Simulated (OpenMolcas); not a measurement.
# Excited-state calculation, with input and output: BF (part 1 of 3)

System: BF (13768-60-0).
Method: CASPT2/ANO-XS-VDZ, DKH2 (OpenMolcas 26.06).

Some settings of this run were made unusual or wrong on purpose. The geometry comes from this level: PBE0-D4/def2-TZVP.

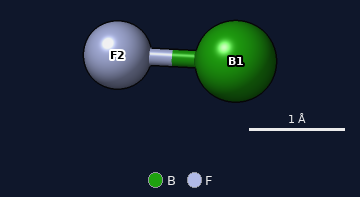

Fig. 1: The structure (ball-and-stick view, seen at a tilt; atoms are numbered from 1 in the order of the input).

**Input file**
```
>>> EXPORT MOLCAS_PRINT=2
&gateway
coord=geom.xyz
basis=ANO-XS-VDZ
group=NoSym
&seward
relativistic=R02E00
&rasscf
fileorb=$CurrDir/step2.RasOrb
spin=1
nactel=10 0 0
inactive=2
ras2=8
ciroot=3 3 1
orblisting=Nothing
&caspt2
multistate=all
shift=-0.5
```

**File geom.xyz**
```
2

B      0.000000     0.000000    -0.009350
F      0.000000     0.000000     1.253740
```

Machine: 1 thread of Arm Neoverse V1, 24 GiB of memory available, shared host.

Launch command:
```bash
export MOLCAS_MEM=1860
pymolcas step13.inp > step13.log
```

**Log**
```
--- Start Module: gateway ---

                                              &GATEWAY

                       available to each process: 1.9 GB of memory, 1 thread

++    Symmetry information:
      ---------------------

                    Character Table for C1

                             E
                    a        1  x, y, xy, Rz, z, xz, Ry, yz, Rx, I
--

++    Basis set information:
      ----------------------

      Basis set label: B.ANO-XS...3S2P.

      Electronic valence basis set:
      ------------------
      Associated Effective Charge   5.000000 au
      Associated Actual Charge      5.000000 au
      Nuclear Model: Finite nucleus - Gaussian distribution
        Gaussian exponent, Xi/bohr**(-2):  7.11787E+08

      Shell  nPrim  nBasis  Cartesian Spherical Contaminant
         s       8       3        X
         p       4       2        X

      Basis set label: F.ANO-XS...3S2P.

      Electronic valence basis set:
      ------------------
      Associated Effective Charge   9.000000 au
      Associated Actual Charge      9.000000 au
      Nuclear Model: Finite nucleus - Gaussian distribution
        Gaussian exponent, Xi/bohr**(-2):  5.35469E+08

      Shell  nPrim  nBasis  Cartesian Spherical Contaminant
         s       8       3        X
         p       4       2        X
--

++    Molecular structure info:
      -------------------------

                    ************************************************
                    **** Cartesian Coordinates / bohr, angstrom ****
                    ************************************************

     Center  Label                x              y              z                     x              y              z
        1      B1               0.000000       0.000000      -0.017669              0.000000       0.000000      -0.009350
        2      F2               0.000000       0.000000       2.369225              0.000000       0.000000       1.253740
--

            Nuclear Potential Energy             18.85295147 au

--- Stop Module: gateway /rc=_RC_ALL_IS_WELL_ ---

--- Start Module: seward ---

                                              &SEWARD

                       available to each process: 1.9 GB of memory, 1 thread

               SEWARD will generate:
                  Multipole Moment integrals up to order  2
                  Kinetic Energy integrals
                  Nuclear Attraction integrals (finite nuclei - Gaussian type)
                  One-Electron Hamiltonian integrals
                  Velocity integrals
                  Relativistic Douglas-Kroll-Hess integrals:
                    - Parametrization         : EXP
                    - DKH order of Hamiltonian: 2
                    - DKH order of Properties : 0
                         - multipole moment operators
                         - electric potential operators
                         - contact operators
                  Orbital angular momentum around (  0.0000   0.0000   1.4935 )
                  Velocity quadrupole around (  0.0000   0.0000   1.4935 )
                  Two-Electron Repulsion integrals

                   Integrals are discarded if absolute value <: 1.00E-14
                   Integral cutoff threshold is set to       <: 1.00E-16

            Nuclear Potential Energy             18.85295147 au

      Basis set specifications :
      Symmetry species         a
      Basis functions           18

--- Stop Module: seward /rc=_RC_ALL_IS_WELL_ ---

--- Start Module: rasscf ---

                                              &RASSCF

                       available to each process: 1.9 GB of memory, 1 thread

      Header of the ONEINT file:
      --------------------------

      OrdInt status: non-squared

      Cartesian coordinates in angstrom:
      -----------------------------------------------------
      No.  Label        X            Y            Z
      -----------------------------------------------------
       1   B1         0.00000000   0.00000000  -0.00935000
       2   F2         0.00000000   0.00000000   1.25374000
      -----------------------------------------------------
      Nuclear repulsion energy =   18.85295147

++    Wave function specifications:
      -----------------------------

      Number of closed shell electrons           4
      Number of electrons in active shells      10
      Max number of holes in RAS1 space          0
      Max nr of electrons in RAS3 space          0
      Number of inactive orbitals                2
      Number of active orbitals                  8
      Number of secondary orbitals               8
      Spin quantum number                      0.0
      State symmetry                             1
--

++    Orbital specifications:
      -----------------------

      Symmetry species                           1
                                                 a
      Frozen orbitals                            0
      Inactive orbitals                          2
      Active orbitals                            8
      RAS1 orbitals                              0
      RAS2 orbitals                              8
      RAS3 orbitals                              0
      Secondary orbitals                         8
      Deleted orbitals                           0
      Number of basis functions                 18
--

++    CI expansion specifications:
      ----------------------------

      Number of CSFs                          1176
      Number of spin combinations             1596
      Number of determinants                  3136
      Number of root(s) required                 3
      Root chosen for geometry opt.              3
      CI roots used                              1     2     3
      weights                                0.333 0.333 0.333
      highest root included in the CI            3
      max. size of the explicit Hamiltonian    200
--

++    Optimization specifications:
      ----------------------------

      RASSCF algorithm: Conventional
      Maximum number of macro iterations       200
      Maximum number of SX iterations          100
      Threshold for RASSCF energy            1.000E-08
      Threshold for max MO rotation          1.000E-01
      Threshold for max BLB element          1.000E-04
      Level shift parameter                  5.000E-01
      Make Quasi-Newton update
--

      The MO-coefficients are taken from the file:
      step2.RasOrb
      Title: RASSCF average (pseudo-natural) orbitals

      Total molecular charge    0.00

      ************************************************************************************************************************
      *                                            Wave function control section                                             *
      ************************************************************************************************************************

                                         RASSCF iterations: Energy and convergence statistics
                                         ----------------------------------------------------

          iter iter root      energy       change     param      element    value   shift minimum  type update hh:mm:ss
 Nr of preliminary CI iterations:   5
        1   1    5    0  -124.04922740    0.00E+00  -4.70E-04    7  15 1  7.56E-05   0.03   0.00    SX    NO    0:00:00
        2   1    4    0  -124.04922742   -2.15E-08* -9.22E-05    4  15 1  1.61E-05   0.03   0.00    SX    NO    0:00:00
        3   1    3    0  -124.04922742   -8.64E-10  -1.98E-05    4  15 1  4.57E-06   0.03   0.00    SX    NO    0:00:00
        4   6    5    0  -124.04922918   -1.76E-06* -4.35E-04    7  15 1 -6.42E-05   0.03   0.00    SX    NO    0:00:00
        5   2    4    0  -124.04922919   -1.57E-08* -1.52E-04    7  15 1 -1.30E-05   0.03   1.36    QN   YES    0:00:00
        6   1    3    0  -124.04922920   -1.36E-09  -1.98E-05    7  15 1  4.62E-06   0.03   0.87    QN   YES    0:00:00
      Convergence after  6 iterations
        7   1    3    0  -124.04922920   -5.20E-11  -1.98E-05    7  18 1 -4.91E-07   0.03   0.87    QN   YES    0:00:00

      ************************************************************************************************************************
                                                      Wave function printout:
                       occupation of active orbitals, and spin coupling of open shells (u,d: Spin up or down)
      ************************************************************************************************************************

      Note: transformation to natural orbitals
      has been made, which may change the order of the CSFs.

      printout of CI-coefficients larger than  0.05 for root  1
      energy=    -124.216357
      conf/sym  11111111     Coeff  Weight
             1  22222000   0.96729 0.93566
             3  22220200  -0.12228 0.01495
             6  22220020  -0.12228 0.01495
            52  2u22d200  -0.05287 0.00280
            57  2u22d020  -0.05287 0.00280
           245  20222002  -0.05016 0.00252
           291  22uu2dd0  -0.05175 0.00268

      printout of CI-coefficients larger than  0.05 for root  2
      energy=    -123.965665
      conf/sym  11111111     Coeff  Weight
             2  2222ud00  -0.60463 0.36557
             4  2222u0d0  -0.77182 0.59571

      printout of CI-coefficients larger than  0.05 for root  3
      energy=    -123.965665
      conf/sym  11111111     Coeff  Weight
             2  2222ud00  -0.77182 0.59571
             4  2222u0d0   0.60463 0.36557

      Natural orbitals and occupation numbers for root  1
      sym 1:   1.999662   1.981432   1.984322   1.984322   1.922725   0.052894   0.052894   0.021749

      Natural orbitals and occupation numbers for root  2
      sym 1:   1.998928   1.969408   1.987539   1.979993   1.003853   0.025207   1.011212   0.023860

      Natural orbitals and occupation numbers for root  3
      sym 1:   1.998928   1.969408   1.979993   1.987539   1.003853   1.011212   0.025207   0.023860

      ************************************************************************************************************************
      *                                                    Final results                                                     *
      ************************************************************************************************************************

++    Final optimization conditions:
      ------------------------------

      Average CI energy                            -124.04922920
      RASSCF energy for state  3                   -123.96566524
      Super-CI energy                                -0.00000000
      RASSCF energy change                            0.00000000
      Max change in MO coefficients              -1.978E-05
      Max non-diagonal density matrix element    -1.976E-05
      Maximum BLB matrix element                 -4.907E-07
      (orbital pair   7,  18 in symmetry   1)
      Norm of electronic gradient            6.849E-02
--

      Final state energy(ies):
      ------------------------

::    RASSCF root number  1 Total energy:   -124.21635711
::    RASSCF root number  2 Total energy:   -123.96566524
::    RASSCF root number  3 Total energy:   -123.96566524
      Von Neumann Entropy (Root   1) =  0.43890

      Mulliken population analysis for root number:  1
      -----------------------------------------------

++    Molecular charges:
      ------------------

      Mulliken charges per centre
      ---------------------------

                B1      F2
      Total    4.8243  9.1757

      N-E      0.1757 -0.1757

      Total electronic charge=   14.000000

      Total            charge=   -0.000000
--

      Expectation values of various properties for root number:  1
      -----------------------------------------------------------

++    Molecular properties:
      ---------------------

      Charge (e):
                      =   -0.0000
      Dipole Moment (debye):
      Origin of the operator (angstrom)=    0.0000    0.0000    0.7903
                   X= -2.7191E-13               Y= -2.3098E-13               Z=  1.3157E+00           Total=  1.3157E+00
      Quadrupole Moment (debye*angstrom):
      Origin of the operator (angstrom)=    0.0000    0.0000    0.7903
                  XX= -1.0235E+01              XY= -9.2630E-16              XZ= -4.6631E-13              YY= -1.0235E+01
                  YZ=  2.2778E-13              ZZ= -1.5382E+01
      In traceless form (debye*angstrom)
                  XX=  2.5735E+00              XY= -1.3895E-15              XZ= -6.9946E-13              YY=  2.5735E+00
                  YZ=  3.4167E-13              ZZ= -5.1471E+00
--

      LoProp population analysis for root number:  1
      -----------------------------------------------

++    LoProp analysis:
      ----------------

++    Static properties:
      ------------------

      LoProp Charges per center

                   B1       F2
      Nuclear      5.0000   9.0000
      Electronic  -4.8513  -9.1487

      Total        0.1487  -0.1487
--

      Natural Bond Order analysis for root number:  1

++    Natural Bond Order analysis
      ---------------------------
      Based on LoProp computed density
      -------------------------------------------------------------------------------------
      Atom A       Atom B       Bond Order
        B1           F2             0.727
      -------------------------------------------------------------------------------------
      NBO located      1.453 electrons involved in    1 bonds.
      NBO located      1.001 non-bonded electrons on atom B1
      NBO located      1.000 non-bonded electrons on atom F2
      NBO located      0.952 non-bonded electrons on atom F2
      NBO located      0.952 non-bonded electrons on atom F2
      The remaining    1.968 electrons are to be considered as diffuse
--

--

      Von Neumann Entropy (Root   2) =  1.19836

      Mulliken population analysis for root number:  2
      -----------------------------------------------

++    Molecular charges:
      ------------------

      Mulliken charges per centre
      ---------------------------

                B1      F2
      Total    4.8804  9.1196

      N-E      0.1196 -0.1196

      Total electronic charge=   14.000000

      Total            charge=   -0.000000
--

      Expectation values of various properties for root number:  2
      -----------------------------------------------------------

++    Molecular properties:
      ---------------------

      Charge (e):
                      =   -0.0000
      Dipole Moment (debye):
      Origin of the operator (angstrom)=    0.0000    0.0000    0.7903
                   X=  3.1940E-13               Y= -6.4241E-13               Z=  8.5386E-03           Total=  8.5386E-03
      Quadrupole Moment (debye*angstrom):
      Origin of the operator (angstrom)=    0.0000    0.0000    0.7903
                  XX= -1.0192E+01              XY= -8.7652E-01              XZ= -1.0324E-12              YY= -1.2781E+01
                  YZ=  8.2246E-13              ZZ= -1.2057E+01
      In traceless form (debye*angstrom)
                  XX=  2.2272E+00              XY= -1.3148E+00              XZ= -1.5487E-12              YY= -1.6564E+00
                  YZ=  1.2337E-12              ZZ= -5.7081E-01
--

      LoProp population analysis for root number:  2
      -----------------------------------------------

++    LoProp analysis:
      ----------------

++    Static properties:
      ------------------

      LoProp Charges per center

                   B1       F2
      Nuclear      5.0000   9.0000
      Electronic  -4.8956  -9.1044

      Total        0.1044  -0.1044
--

      Natural Bond Order analysis for root number:  2

++    Natural Bond Order analysis
      ---------------------------
      Based on LoProp computed density
      -------------------------------------------------------------------------------------
      Atom A       Atom B       Bond Order
      -------------------------------------------------------------------------------------
      NBO located      0.995 non-bonded electrons on atom B1
      NBO located      1.000 non-bonded electrons on atom F2
      NBO located      0.964 non-bonded electrons on atom F2
      NBO located      0.920 non-bonded electrons on atom F2
      The remaining    3.400 electrons are to be considered as diffuse
--

--

      Von Neumann Entropy (Root   3) =  1.19836

      Mulliken population analysis for root number:  3
      -----------------------------------------------

++    Molecular charges:
      ------------------

      Mulliken charges per centre
      ---------------------------

                B1      F2
      Total    4.8804  9.1196

      N-E      0.1196 -0.1196

      Total electronic charge=   14.000000

      Total            charge=   -0.000000
--

      Expectation values of various properties for root number:  3
      -----------------------------------------------------------

++    Molecular properties:
      ---------------------
```

Run time: the OpenMolcas run behind this (2 atoms in its input) took 4.5 s on one thread of Arm Neoverse V1. The machine was shared, so the time is rough.
